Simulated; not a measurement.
# Random alloy of the tetragonal HfO2 with Si on Hf sites line, x = 0.1875 (96 atoms) under strain, part 2 of 3

How stiff is random alloy of the tetragonal HfO2 with Si on Hf sites line, x = 0.1875 (96 atoms), and how do its levels respond to strain?

Kohn-Sham DFT, RPBE, PAW (set soft_2), plane waves.

The cell: 26 Hf, 64 O and 6 Si. Only the Γ point is sampled. The levels lack spin–orbit coupling.

So far. Step 2 (Single point at the start): The r.m.s. force at the start is 1.00 eV/Å. Step 3 (Cell and atoms relaxed): The relaxation converged after 19 steps, with a largest force component of 0.0071 eV/Å.

## 4. Single point at the relaxed geometry

One more single point at the end of the walk gives the fuller output and checks the residual forces.

input.yaml

```yaml
crystal:
  lattice:
    - [10.03648, 0.0626, -0.00298]
    - [0.0626, 10.28166, 0.08583]
    - [-0.00307, 0.08842, 10.75604]
  atoms:
    - { symbol: Hf, position: [0.22965, 0.36685, 0.13412] }
    - { symbol: Hf, position: [0.24484, 0.10571, 0.37842] }
    - { symbol: O, position: [0.08775, 0.019, 0.06775] }
    - { symbol: O, position: [0.13779, 0.95135, 0.30263] }
    - { symbol: O, position: [0.37961, 0.96955, 0.44645] }
    - { symbol: O, position: [0.35106, 0.01574, 0.19667] }
    [... 84 atom lines left out ...]
    - { symbol: Hf, position: [0.52925, 0.63601, 0.63318] }
    - { symbol: Hf, position: [0.51477, 0.90034, 0.859] }
    - { symbol: O, position: [0.88782, 0.777, 0.55797] }
    - { symbol: O, position: [0.8822, 0.73518, 0.80939] }
    - { symbol: O, position: [0.62556, 0.7546, 0.97422] }
    - { symbol: O, position: [0.62873, 0.79256, 0.71178] }
kpoints:
  mp_grid: { grid: [1, 1, 1] }
hamiltonian:
  xc: rpbe
scf:
  occupations: { method: fixed }
output:
  forces: true
  stress: true
  populations: intrinsic
  dos:
    method: { smearing: { sigma: 0.15 } }
    de: 0.1
    projected: { site_lists: { Hf: [Hf], O: [O], Si: [Si] } }
  eigenvalues: true
  write_density: true
  write_potential: true
  volumetric_format: npy
```

On the command line:

```bash
$ dft run input.yaml --threads 4 --pin off --max-ram 8192MiB --backend cpu --events-out ev --progress --plain --runs-dir out
```

Numbers of over 12 decimals in the logs are rounded to 6 here.

Log:

```text
[...]
Crystal: 96 atoms, lattice volume = 1109.815 Å³
Basis set: ecut = 420 eV, 21653 PW (Γ), exchange–correlation on 144×144×144 points (8 copies of the dense FFT grid, shifted against one another)
Bands: 651, of which v1, the nominal top of the filled ones, is band 542 counted from 1 (541 counted from 0)
Symmetry: 1 space group operations
[...]
k-points: 1
[...]
SCF iter   1: F=—  HF=-449488.973930 eV  |F-HF|=—  |Δ(HF+E_count)|=         —  Δρ=5.40e-3  dr2=3.36e-1  ethr=1.77e-3  ⟨swp⟩=5.0  Hψ=2132  notcnv=0  defer=105
[...]
SCF iter  11: F=-449488.949278 eV  HF=-449488.949278 eV  |F-HF|=1.23e-8  |Δ(HF+E_count)|=   4.42e-9  Δρ=1.89e-6  dr2=4.21e-8  ethr=9.23e-12  ⟨swp⟩=8.0  Hψ=4233  notcnv=0
SCF 1 converged in 11 iterations: F = -449488.949278 eV  dr2 = 4.21e-8
[...]
SCF converged after 11 iterations
Free energy (F): -449488.949278 eV
[...]
Internal energy: -449488.949278 eV  (E = F + TS)
E sigma→0 (E₀):  -449488.949278 eV
Fermi energy:    12.497694 eV
[...]
--- Forces (eV/Å), atoms counted from 1 ---
  atom   1  Hf    -0.00016122     0.00192255    -0.00059494
  atom   2  Hf     0.00130213    -0.00193304    -0.00109587
  atom   3  O     -0.00071350     0.00063284     0.00010983
  atom   4  O     -0.00056407     0.00061974     0.00142291
  atom   5  O     -0.00293246     0.00444352     0.00086185
  atom   6  O      0.00182024     0.00079490    -0.00180528
  atom   7  Si    -0.00064454    -0.00112454    -0.00013467
  atom   8  Hf    -0.00181765     0.00076073     0.00230866
  atom   9  O     -0.00057754     0.00009460     0.00132672
  atom  10  O     -0.00076873    -0.00055576     0.00069068
  atom  11  O      0.00030564     0.00078568     0.00074550
  atom  12  O     -0.00024969     0.00141745    -0.00025457
  atom  13  Hf     0.00405910     0.00215761     0.00068607
  atom  14  Si    -0.00099630     0.00224244     0.00094436
[...]
atom  95  O      0.00031211     0.00150320    -0.00193517
  atom  96  O     -0.00062268     0.00196664     0.00039631
  max |Σ_I F_I| component: 9.20e-5 eV/Å
--- Stress (GPa, compression-positive) ---
       -0.000829      -0.002196      -0.001046
       -0.002196       0.001616       0.005498
       -0.001045       0.005498       0.006379
  P = ⅓ Tr σ = 0.0024 GPa (0.024 kbar)
--- Band table (eV) ---
[...]
--- intrinsic populations: 96 sites ---
  site symbol       q [e]
     0     Hf     24.4690
     1     Hf     24.4788
     2      O      6.8060
[...]
95      O      6.7110
  spilling = 0.000000 (of n_electrons = 1084.000000)
```

The job ended after 47 s (4 threads of Arm Neoverse V2, shared host; peak memory 2 GiB; 3 min of CPU time).

Read from the output:

* free energy: -449488.9493 eV
* free energy per atom: -4682.1766 eV/atom
* SCF cycles: 11
* pressure: 0.002389 GPa
* r.m.s. force component: 0.00166 eV/Å
* longest force: 0.00761 eV/Å
* Fermi energy: 12.5 eV
* gap (highest filled to lowest empty level): 4.428 eV

Intrinsic-atomic-orbital charges by element and coordination:

| element | coordination | atoms | mean charge (e) | spread | least | most |
| --- | --- | --- | --- | --- | --- | --- |
| Hf | all | 26 | 1.49 | 0.0332 | 1.43 | 1.54 |
| Hf | 6 | 3 | 1.47 | 0.0169 | 1.44 | 1.48 |
| Hf | 7 | 14 | 1.48 | 0.0316 | 1.43 | 1.53 |
| Hf | 8 | 9 | 1.52 | 0.026 | 1.45 | 1.54 |
| O | all | 64 | -0.760 | 0.055 | -0.866 | -0.684 |
| O | 2 | 2 | -0.818 | 0.0122 | -0.830 | -0.806 |
| O | 3 | 40 | -0.75 | 0.0576 | -0.866 | -0.684 |
| O | 4 | 22 | -0.774 | 0.0457 | -0.845 | -0.703 |
| Si | all | 6 | 1.64 | 0.0092 | 1.63 | 1.65 |

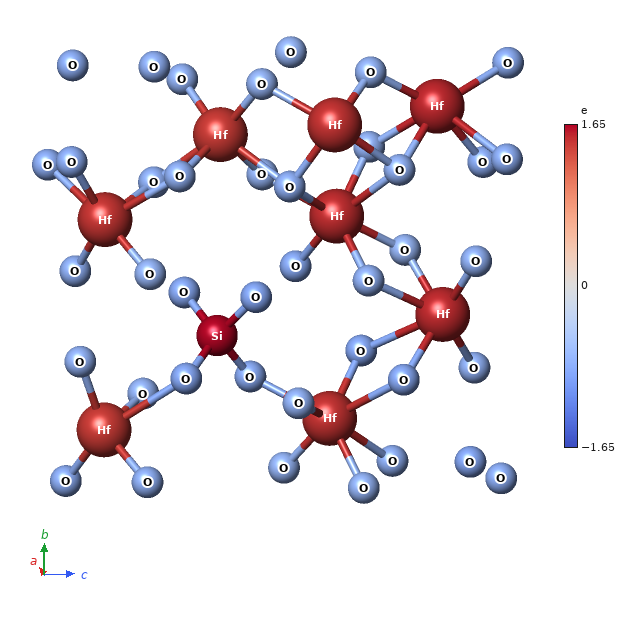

Atoms coloured by intrinsic-atomic-orbital charge. Drawn is a slice 4 Å thick, seen along the normal of the bc plane. Bonds to atoms that aren't drawn are left out.

Density of states as counts of states in windows of 1 eV (from the Fermi level), total and the larger projections:

| from (eV) | to (eV) | total | O p | Hf d | Hf f |
| --- | --- | --- | --- | --- | --- |
| -14 | -12 | 0.0 | 0.0 | 0.0 | 0.0 |
| -12 | -11 | 19.1 | 0.0 | 0.0 | 19.1 |
| -11 | -10 | 326.6 | 1.0 | 0.1 | 325.1 |
| -10 | -9 | 18.3 | 0.1 | 0.0 | 18.2 |
| -9 | -8 | 0.0 | 0.0 | 0.0 | 0.0 |
| -8 | -7 | 0.1 | 0.0 | 0.0 | 0.0 |
| -7 | -6 | 11.6 | 7.4 | 0.8 | 0.1 |
| -6 | -5 | 7.9 | 5.6 | 1.1 | 0.0 |
| -5 | -4 | 56.1 | 40.4 | 9.6 | 0.1 |
| -4 | -3 | 73.1 | 55.6 | 12.6 | 0.2 |
| -3 | -2 | 73.5 | 60.5 | 8.9 | 0.2 |
| -2 | -1 | 84.9 | 74.6 | 7.1 | 0.3 |
| -1 | 0 | 72.9 | 67.9 | 3.2 | 0.2 |
| 0 | 1 | 3.9 | 3.7 | 0.1 | 0.0 |
| 1 | 4 | 0.0 | 0.0 | 0.0 | 0.0 |
| 4 | 5 | 23.4 | 2.2 | 19.1 | 0.0 |

With fixed occupations the program's Fermi level is the highest filled level; weight inside the gap is the broadening of levels at its edges.

Between -26 and -14 eV lie 128 more states.

The stored curve holds about 876 of the 1084 electrons; the rest, give or take the few that broadening carries across the Fermi level, lie in deeper levels below its range.

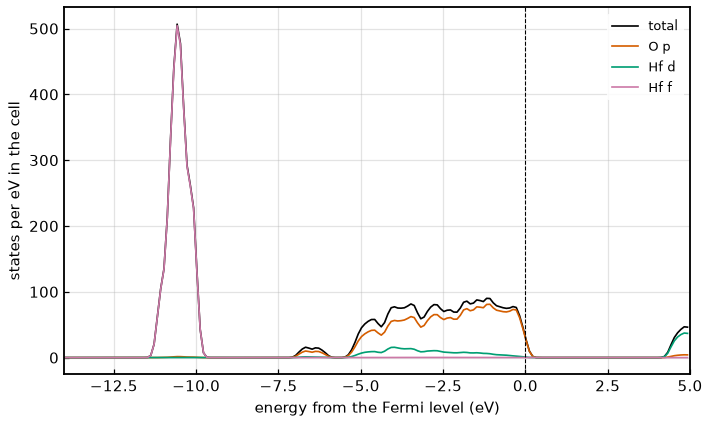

Total and projected density of states, with the broadening of the input.

The levels nearest the highest filled one (over half full), pooled over k-points and spins:

```
level less the highest filled one (eV)  occupation
                                -0.189           2
                                -0.168           2
                                -0.101           2
                               -0.0762           2
                               -0.0203           2
                                     0           2
                                  4.43           0
                                  4.49           0
                                  4.55           0
                                  4.61           0
                                  4.66           0
                                  4.70           0
```

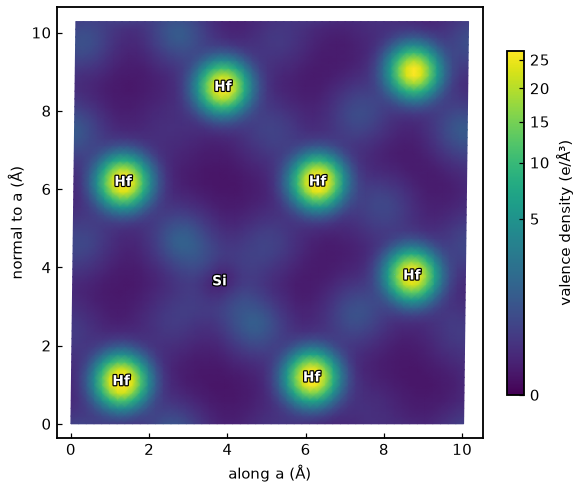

Valence density in the ab plane at fractional z = 0.378, with atoms of Hf and Si within 0.2 Å of it. It is the smooth field of the valence electrons, not physical close to the nuclei. The map starts off the cell's origin, so that atoms lie inside it. The colour scale is stretched toward low values.

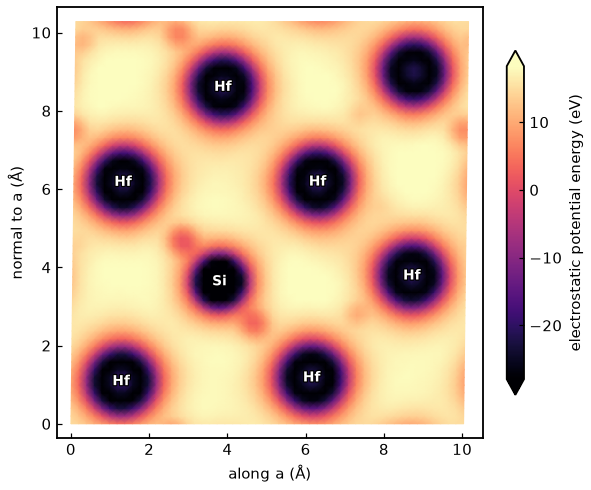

Electrostatic potential energy in the ab plane at fractional z = 0.378, with atoms of Hf and Si within 0.2 Å of it. With pseudopotentials it is smooth inside the atoms' cores, unlike the true potential. The map starts off the cell's origin, so that atoms lie inside it.

The highest filled and lowest empty levels differ by 4.43 eV at Γ alone; the mesh holds the band edges only if they fold onto it, so the gap at this level can be narrower or closed. Mean intrinsic-atomic-orbital charges: Hf +1.49, O -0.76, Si +1.64 e. The largest share in the top eV of filled states is O p (94 % of the projected weight), and in the lowest eV of empty states Hf d (83 % of the projected weight).

## 5. Volume -3 %

The relaxed cell is scaled evenly and the atoms are relaxed again; the stress at the end gives one point of P(V).

input.yaml, the sections that differ from step 4:

```yaml
crystal:
  lattice:
    - [9.93509, 0.06197, -0.00295]
    - [0.06197, 10.1778, 0.08496]
    - [-0.00304, 0.08753, 10.64739]
  atoms:
    [... the 96 atom lines of step 4 ...]
output:
  forces: true
  eigenvalues: true
  stress: true
relax:
  f_tol: 0.05
  max_steps: 70
# kpoints, hamiltonian, scf: as in step 4
```

Log:

```text
Warning: output.stress: scf.convergence.dr2_threshold = 1e-7 eV (the SCF's general default) is looser than the 9.6e-9 eV advised for a printed stress (1e-10 eV for each atom of the cell: 96). What an SCF threshold leaves in a stress goes as its square root, and in the free energy as the threshold itself, and one threshold admits the most on a small cell: [...]
[...]
Crystal: 96 atoms, lattice volume = 1076.521 Å³
Basis set: ecut = 420 eV, 21041 PW (Γ), exchange–correlation on 144×144×144 points (8 copies of the dense FFT grid, shifted against one another)
Bands: 651, of which v1, the nominal top of the filled ones, is band 542 counted from 1 (541 counted from 0)
Symmetry: 1 space group operations
[...]
k-points: 1
[...]
SCF iter   1: F=—  HF=-449488.257479 eV  |F-HF|=—  |Δ(HF+E_count)|=         —  Δρ=5.40e-3  dr2=3.29e-1  ethr=1.77e-3  ⟨swp⟩=5.0  Hψ=2145  notcnv=0  defer=105
[...]
SCF iter   6: F=—  HF=-449488.237504 eV  |F-HF|=—  |Δ(HF+E_count)|=   2.39e-4  Δρ=5.67e-5  dr2=3.96e-5  ethr=3.56e-8  ⟨swp⟩=2.0  Hψ=1077  notcnv=0  defer=107
SCF iter   7: F=-449488.237574 eV  HF=-449488.237570 eV  |F-HF|=3.76e-6  |Δ(HF+E_count)|=   6.68e-5  Δρ=4.06e-5  dr2=1.62e-5  ethr=3.65e-9  ⟨swp⟩=12.0  Hψ=2831  notcnv=0
SCF 1 converged in 7 iterations: F = -449488.237574 eV  dr2 = 1.62e-5
[...]
relax step   1: F+E_penalty+E_count = -449488.23757417 eV  Δ(F+E_penalty+E_count) = +0.000e0 eV  max|allowed force component| = 4.453e-1 eV/Å  Δτ_max = 0.0000 Å  (7 SCF iters, dr2 threshold 6.25e-5 eV, accepted)
[...]
relax step   2: F+E_penalty+E_count = -449488.36061982 eV  Δ(F+E_penalty+E_count) = -1.230e-1 eV  max|allowed force component| = 2.794e-1 eV/Å  Δτ_max = 0.0419 Å  (6 SCF iters, dr2 threshold 1.24e-5 eV, accepted)
[...]
relax step   3: F+E_penalty+E_count = -449488.41719375 eV  Δ(F+E_penalty+E_count) = -5.657e-2 eV  max|allowed force component| = 1.682e-1 eV/Å  Δτ_max = 0.0228 Å  (6 SCF iters, dr2 threshold 4.88e-6 eV, accepted)
relax step   4: F+E_penalty+E_count = -449488.36638130 eV  Δ(F+E_penalty+E_count) = +5.081e-2 eV  max|allowed force component| = 2.658e-1 eV/Å  Δτ_max = 0.2000 Å  (7 SCF iters, dr2 threshold 1.02e-5 eV, rejected (line search))
relax step   5: F+E_penalty+E_count = -449488.44811282 eV  Δ(F+E_penalty+E_count) = -3.092e-2 eV  max|allowed force component| = 1.418e-1 eV/Å  Δτ_max = 0.0940 Å  (9 SCF iters, accepted)
relax step   6: F+E_penalty+E_count = -449488.46136930 eV  Δ(F+E_penalty+E_count) = -1.326e-2 eV  max|allowed force component| = 2.896e-2 eV/Å  Δτ_max = 0.0599 Å  (7 SCF iters, dr2 threshold 7.29e-6 eV, accepted)
[...]
relax step   7: F+E_penalty+E_count = -449488.46136951 eV  Δ(F+E_penalty+E_count) = -2.131e-7 eV  max|allowed force component| = 2.894e-2 eV/Å  Δτ_max = 0.0000 Å  (3 SCF iters, accepted)
SCF converged after 3 iterations
Free energy (F): -449488.461370 eV
[...]
Internal energy: -449488.461370 eV  (E = F + TS)
E sigma→0 (E₀):  -449488.461370 eV
Fermi energy:    13.076754 eV
[...]
Σ components = -449488.461370   (vs F -449488.461370, Δ=0.00e0)
--- Forces (eV/Å), atoms counted from 1 ---
  atom   1  Hf    -0.02848047    -0.01546639    -0.01183181
  atom   2  Hf    -0.01555230    -0.00080149    -0.01035641
  atom   3  O      0.00967258    -0.00028346     0.01476337
  atom   4  O      0.01652163    -0.00401067     0.00934351
[...]
atom  96  O     -0.00674820    -0.00968763    -0.00270557
  max |Σ_I F_I| component: 2.06e-4 eV/Å
--- Stress (GPa, compression-positive) ---
        5.303905      -0.239958      -0.092700
       -0.239958       5.339587      -0.329183
       -0.092699      -0.329182       4.333771
  P = ⅓ Tr σ = 4.9924 GPa (49.924 kbar)
--- Band table (eV) ---
[...]
--- Relaxed structure (7 steps of the walk, 6 accepted, 0 SCFs on fresh bases) ---
  F+E_penalty+E_count = -449488.46136951 eV   max|allowed force component| = 2.894e-2 eV/Å
  atoms:
    - { symbol: Hf, position: [0.232777, 0.369178, 0.132525] }
    - { symbol: Hf, position: [0.245670, 0.109124, 0.375393] }
    - { symbol: O, position: [0.090411, 0.022308, 0.061779] }
    - { symbol: O, position: [0.137352, 0.954349, 0.297476] }
[...]
- { symbol: O, position: [0.629896, 0.788638, 0.718262] }
```

Elapsed: 2.9 min, on 4 threads; peak memory 2 GiB; 11 min of CPU time.

The program notes that the SCF threshold is loose for the stress.

The relaxation converged after 7 steps, 0.224 eV below its start, with a largest force component of 0.029 eV/Å.

Volume -3 %: the energy stands 0.488 eV above that of the reference, at a pressure of 4.99 GPa.

## 6. Volume +3 %

The relaxed cell is scaled to another volume.

Input and log are left out; they have the form of those shown for this kind of step.

Run time: 3.4 min. Hardware: 4 threads of Arm Neoverse V2, shared host; peak memory 2.1 GiB.

The relaxation converged after 7 steps, 0.302 eV below its start, with a largest force component of 0.023 eV/Å.

Volume +3 %: the energy stands 0.343 eV above that of the reference, at a pressure of -2.76 GPa.

## 7. Volume -6 %

The relaxed cell is scaled to another volume.

Input and log are left out; they have the form of those shown for this kind of step.

Elapsed: 2.8 min, on 4 threads of Arm Neoverse V2, shared host; peak memory 2 GiB; 11 min of CPU time.

The relaxation converged after 7 steps, 0.889 eV below its start, with a largest force component of 0.024 eV/Å.

Volume -6 %: the energy stands 2.15 eV above that of the reference, at a pressure of 11.0 GPa.

## 8. Volume +6 %

The relaxed cell is scaled to another volume.

input.yaml, the sections that differ from step 5:

```yaml
crystal:
  lattice:
    - [10.23332, 0.06383, -0.00304]
    - [0.06383, 10.48331, 0.08751]
    - [-0.00313, 0.09015, 10.967]
  atoms:
    [... the 96 atom lines of step 4 ...]
# kpoints, hamiltonian, scf, output, relax: as in step 5
```

Log:

```text
[...]
Crystal: 96 atoms, lattice volume = 1176.404 Å³
Basis set: ecut = 420 eV, 23015 PW (Γ), exchange–correlation on 144×144×150 points (8 copies of the dense FFT grid, shifted against one another)
Bands: 651, of which v1, the nominal top of the filled ones, is band 542 counted from 1 (541 counted from 0)
Symmetry: 1 space group operations
[...]
k-points: 1
[...]
SCF iter   1: F=—  HF=-449486.521378 eV  |F-HF|=—  |Δ(HF+E_count)|=         —  Δρ=5.47e-3  dr2=3.67e-1  ethr=1.77e-3  ⟨swp⟩=5.0  Hψ=2124  notcnv=0  defer=100
[...]
SCF iter   7: F=—  HF=-449486.496352 eV  |F-HF|=—  |Δ(HF+E_count)|=   1.27e-4  Δρ=4.31e-5  dr2=2.27e-5  ethr=9.36e-9  ⟨swp⟩=2.0  Hψ=1070  notcnv=0  defer=107
SCF iter   8: F=-449486.496372 eV  HF=-449486.496367 eV  |F-HF|=5.56e-6  |Δ(HF+E_count)|=   1.46e-5  Δρ=1.42e-5  dr2=2.81e-6  ethr=2.10e-9  ⟨swp⟩=12.0  Hψ=2678  notcnv=0
SCF 1 converged in 8 iterations: F = -449486.496372 eV  dr2 = 2.81e-6
[...]
relax step   1: F+E_penalty+E_count = -449486.49637249 eV  Δ(F+E_penalty+E_count) = +0.000e0 eV  max|allowed force component| = 7.504e-1 eV/Å  Δτ_max = 0.0000 Å  (8 SCF iters, dr2 threshold 6.25e-5 eV, accepted)
[...]
relax step   2: F+E_penalty+E_count = -449486.92233262 eV  Δ(F+E_penalty+E_count) = -4.260e-1 eV  max|allowed force component| = 5.329e-1 eV/Å  Δτ_max = 0.0974 Å  (7 SCF iters, dr2 threshold 3.52e-5 eV, accepted)
[...]
relax step   3: F+E_penalty+E_count = -449487.18204559 eV  Δ(F+E_penalty+E_count) = -2.597e-1 eV  max|allowed force component| = 3.509e-1 eV/Å  Δτ_max = 0.0454 Å  (7 SCF iters, dr2 threshold 1.77e-5 eV, accepted)
relax step   4: F+E_penalty+E_count = -449487.60152353 eV  Δ(F+E_penalty+E_count) = -4.195e-1 eV  max|allowed force component| = 1.954e-1 eV/Å  Δτ_max = 0.2000 Å  (7 SCF iters, dr2 threshold 5.34e-5 eV, accepted)
relax step   5: F+E_penalty+E_count = -449487.75523161 eV  Δ(F+E_penalty+E_count) = -1.537e-1 eV  max|allowed force component| = 8.836e-2 eV/Å  Δτ_max = 0.2000 Å  (7 SCF iters, dr2 threshold 1.18e-5 eV, accepted)
relax step   6: F+E_penalty+E_count = -449487.80456749 eV  Δ(F+E_penalty+E_count) = -4.934e-2 eV  max|allowed force component| = 5.834e-1 eV/Å  Δτ_max = 0.2000 Å  (11 SCF iters, accepted)
relax step   7: F+E_penalty+E_count = -449487.85719125 eV  Δ(F+E_penalty+E_count) = -5.262e-2 eV  max|allowed force component| = 2.659e-1 eV/Å  Δτ_max = 0.0611 Å  (6 SCF iters, dr2 threshold 6.96e-5 eV, accepted)
relax step   8: F+E_penalty+E_count = -449488.04811815 eV  Δ(F+E_penalty+E_count) = -1.909e-1 eV  max|allowed force component| = 1.491e-1 eV/Å  Δτ_max = 0.2000 Å  (7 SCF iters, dr2 threshold 1.47e-5 eV, accepted)
relax step   9: F+E_penalty+E_count = -449488.04066901 eV  Δ(F+E_penalty+E_count) = +7.449e-3 eV  max|allowed force component| = 4.400e-1 eV/Å  Δτ_max = 0.1969 Å  (9 SCF iters, dr2 threshold 4.62e-6 eV, rejected (line search))
relax step  10: F+E_penalty+E_count = -449488.11409929 eV  Δ(F+E_penalty+E_count) = -6.598e-2 eV  max|allowed force component| = 9.055e-2 eV/Å  Δτ_max = 0.0984 Å  (9 SCF iters, accepted)
relax step  11: F+E_penalty+E_count = -449488.13732120 eV  Δ(F+E_penalty+E_count) = -2.322e-2 eV  max|allowed force component| = 1.624e-1 eV/Å  Δτ_max = 0.0961 Å  (8 SCF iters, dr2 threshold 2.58e-6 eV, accepted)
relax step  12: F+E_penalty+E_count = -449488.08136584 eV  Δ(F+E_penalty+E_count) = +5.596e-2 eV  max|allowed force component| = 6.763e-1 eV/Å  Δτ_max = 0.1500 Å  (7 SCF iters, dr2 threshold 9.72e-6 eV, rejected (line search))
relax step  13: F+E_penalty+E_count = -449488.14539973 eV  Δ(F+E_penalty+E_count) = -8.079e-3 eV  max|allowed force component| = 1.909e-1 eV/Å  Δτ_max = 0.0702 Å  (9 SCF iters, accepted)
relax step  14: F+E_penalty+E_count = -449488.15937259 eV  Δ(F+E_penalty+E_count) = -1.397e-2 eV  max|allowed force component| = 4.620e-2 eV/Å  Δτ_max = 0.0501 Å  (5 SCF iters, dr2 threshold 3.64e-5 eV, accepted)
[...]
relax step  15: F+E_penalty+E_count = -449488.15938298 eV  Δ(F+E_penalty+E_count) = -1.039e-5 eV  max|allowed force component| = 4.642e-2 eV/Å  Δτ_max = 0.0000 Å  (5 SCF iters, accepted)
SCF converged after 5 iterations
Free energy (F): -449488.159383 eV
[...]
Internal energy: -449488.159383 eV  (E = F + TS)
E sigma→0 (E₀):  -449488.159383 eV
Fermi energy:    11.498831 eV
[...]
Σ components = -449488.159383   (vs F -449488.159383, Δ=0.00e0)
--- Forces (eV/Å), atoms counted from 1 ---
  atom   1  Hf     0.01788479     0.02482011     0.00845297
  atom   2  Hf     0.00968800    -0.01044263     0.01053828
  atom   3  O      0.00073475     0.00493759    -0.00008058
  atom   4  O      0.00493379     0.01103067    -0.00432285
[...]
atom  96  O      0.01063268     0.00848894    -0.00339356
  max |Σ_I F_I| component: 8.82e-5 eV/Å
--- Stress (GPa, compression-positive) ---
       -3.402270      -0.387009       0.659373
       -0.387009      -5.536499       1.194645
        0.659373       1.194645      -1.779202
  P = ⅓ Tr σ = -3.5727 GPa (-35.727 kbar)
--- Band table (eV) ---
[...]
--- Relaxed structure (15 steps of the walk, 13 accepted, 0 SCFs on fresh bases) ---
  F+E_penalty+E_count = -449488.15938298 eV   max|allowed force component| = 4.642e-2 eV/Å
  atoms:
    - { symbol: Hf, position: [0.211086, 0.399794, 0.125933] }
    - { symbol: Hf, position: [0.268267, 0.084763, 0.402967] }
    - { symbol: O, position: [0.082345, 0.031796, 0.078273] }
    - { symbol: O, position: [0.134176, 0.953107, 0.325958] }
[...]
- { symbol: O, position: [0.626603, 0.767571, 0.655629] }
```

It took 6.7 min on 4 threads; peak memory 2.2 GiB; 26 min of CPU time.

The relaxation converged after 15 steps, 1.66 eV below its start, with a largest force component of 0.046 eV/Å.

Volume +6 %: the energy stands 0.790 eV above that of the reference, at a pressure of -3.57 GPa.

## 9. Volume -10 %

The relaxed cell is scaled to another volume.

Input and log are left out; they have the form of those shown for this kind of step.

It took 3.7 min on 4 threads of Arm Neoverse V2, shared host; peak memory 2 GiB.

The relaxation converged after 9 steps, 2.89 eV below its start, with a largest force component of 0.025 eV/Å.

Volume -10 %: the energy stands 6.20 eV above that of the reference, at a pressure of 19.3 GPa.

[end of part 2 of 3]

[Logs are printed without paths, hosts, clocks, repeated set-up lines and the standing remarks that a program may print on its own settings, such as how far it seeks lower states.]

[Hosts, paths, dates, database ids (printed as entryN), source tags and the programs' standing remarks are cut or masked in the printed files.]
